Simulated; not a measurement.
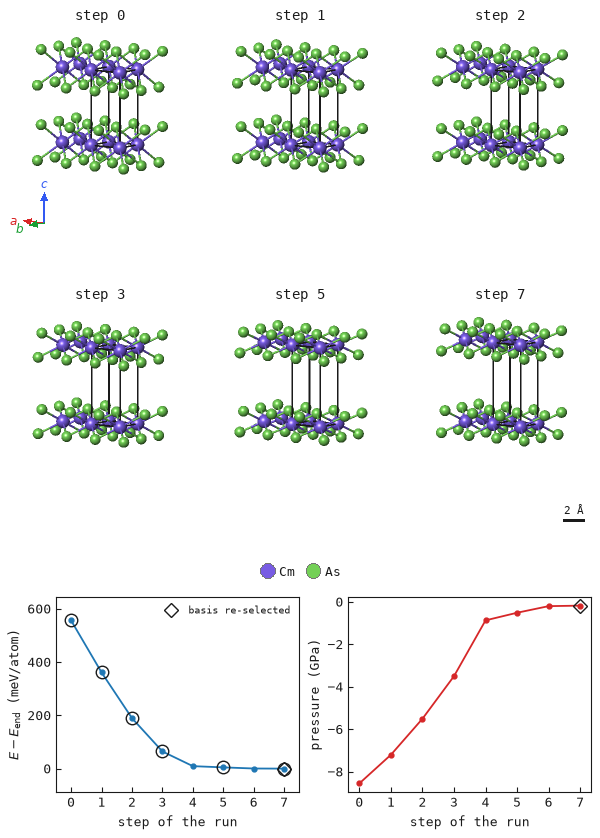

Frames of a relaxation of solid CmAs2 (built on the CdI2 type) (coarse preliminary run), marked on the history of the run. A ball-and-stick model of the cell of the calculation, repeated 2 × 1 × 1 with one cell outlined, seen from a free direction.

Theory: DFT PBEsol, scalar-relativistic, plane waves, PAW.

The input:
```yaml
crystal:
  lattice:
    - [4.5361055945, 0.0, 0.0]
    - [-2.2680527972, 3.9283826791, 0.0]
    - [0.0, 0.0, 7.3176797798]
  atoms:
    - { symbol: Cm, position: [0.0, 0.0, 0.0], spin: 7.45 }
    - { symbol: As, position: [0.3333333333, 0.6666666667, 0.252] }
    - { symbol: As, position: [0.6666666667, 0.3333333333, 0.748] }
basis:
  ecutwfc: 420
  ecutrho_ratio: 4
kpoints:
  mp_grid: { grid: [6, 6, 4] }
hamiltonian:
  xc: pbesol
scf:
  occupations: { method: gaussian, width: 0.05 }
  lower_state_search: "off"
output:
  forces: true
  stress: true
  eigenvalues: true
  populations: true
magnetization:
  spin_polarized: true
relax:
  f_tol: 0.04
  max_steps: 40
  cell: { stress_tol: 0.4, fix: [volume] }
checkpoint:
  read: start.run
  write: ck
  compress: false
  write_wavefunctions: false
  write_every: 100000
```

Launched with:
```bash
dft run input.yaml --threads 4 --pin off --max-ram 4096MiB --backend cpu --events-out ev --progress --plain --runs-dir out
```

What happens along the run?

After 6 accepted moves (7 points after the start) the energy has fallen by 556 meV per atom. The largest force component goes from 1.5 to 0.012 eV/Å. Pressure: −8.56 GPa at the start and −0.18 GPa at the end. The SCF was repeated once at an unchanged geometry on a basis and grid sized afresh for the cell, which shifted the energy by 0.4 meV per atom at most. The largest moves relative to the cell, 0.83 Å, are those of As2 and As3. As3 goes along +c. Cm stays in place. The drawn cell changes at constant volume: a = b 4.536 → 4.353 Å (−4.0 %), c 7.318 → 7.945 Å (+8.6 %). Near-neighbour distances that change, for instance: Cm1–As2 3.203 → 2.774 Å. Bond angles that change, for instance: As2–Cm1–As3 89.8° → 76.6°, As2–Cm1–As2 90.2° → 103.4°, Cm1–As2–Cm1 90.2° → 103.4°. The space group stays P-3m1 (No. 164). The run may lie on a higher electronic state than the lowest, so the end point isn't shown to be the ground-state structure. Energy changes below include the shifts from bases selected anew. From step 0 to 1: As atoms move most (0.19 Å), energy −195 meV per atom. From step 1 to 2: As atoms move most (0.20 Å), energy −172 meV per atom. From step 2 to 3: As atoms move most (0.20 Å), energy −125 meV per atom. From step 3 to 5: As atoms move most (0.21 Å), energy −59.7 meV per atom. From step 5 to 7: As atoms move most (0.02 Å), energy −4.7 meV per atom.

```csv
step,"E − E(0), meV/atom","largest force component, eV/Å","pressure, GPa",note
0,0.00,1.5350,-8.56,
1,-195.03,1.4322,-7.21,
2,-366.66,1.1176,-5.51,
3,-491.70,0.6810,-3.50,
4,-546.86,0.0281,-0.87,
5,-551.43,0.0512,-0.51,
6,-555.69,0.0118,-0.20,
7,-556.14,0.0120,-0.18,"same geometry, new basis"
```

A run of the PBEsol fixed-volume relaxation behind this (3 atoms in its input) took 62 s (wall time) on 4 threads of Arm Neoverse N1. The host was shared, so the time is rough. The program was a development build.
